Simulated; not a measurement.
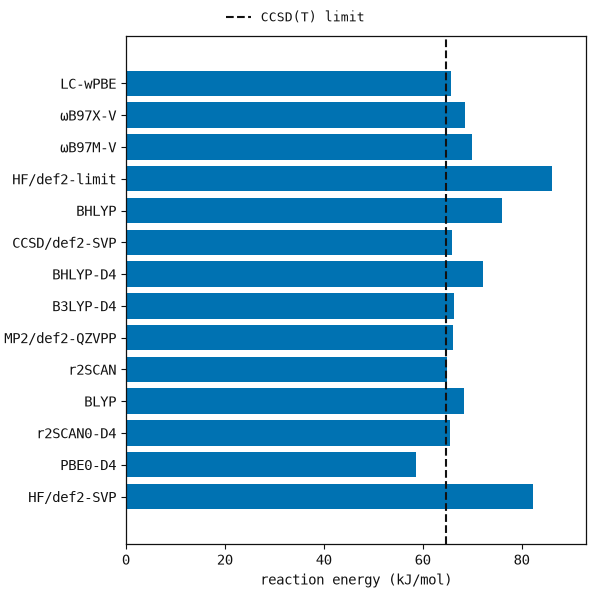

Electronic reaction energy of C₂H₅ClSi (Cl[SiH]1CC1) + PH₃ (P) → C₂H₇PSi (P[SiH]1CC1) + HCl (Cl) (SMILES in brackets) at several levels (functionals in def2-TZVPP unless a basis is named), isolated molecules at PBE0-D4 triple-zeta geometries, minima by their frequencies, no zero-point or thermal terms. The line is frozen-core CCSD(T) at the basis limit (MP2 extrapolated from triple and quadruple zeta, plus CCSD(T) less MP2 in a smaller set). No dispersion term is added to LC-wPBE, BHLYP, r2SCAN and BLYP. The distance of CCSD/def2-SVP, MP2/def2-QZVPP and HF/def2-SVP to the limit includes basis error.

### What range do the values span, the line included?

From 58.7 kJ/mol (PBE0-D4) to 86.2 kJ/mol (HF/def2-limit).

### Give the values.

```csv
level,kJ/mol,less CCSD(T) limit
LC-wPBE,65.7,1.0
ωB97X-V,68.5,3.8
ωB97M-V,69.9,5.2
HF/def2-limit,86.2,21.5
BHLYP,76.0,11.3
CCSD/def2-SVP,65.8,1.1
BHLYP-D4,72.2,7.5
B3LYP-D4,66.4,1.7
MP2/def2-QZVPP,66.2,1.5
r2SCAN,64.9,0.2
BLYP,68.4,3.7
r2SCAN0-D4,65.5,0.8
PBE0-D4,58.7,−6.0
HF/def2-SVP,82.4,17.6
CCSD(T) limit,64.7,0.0
```
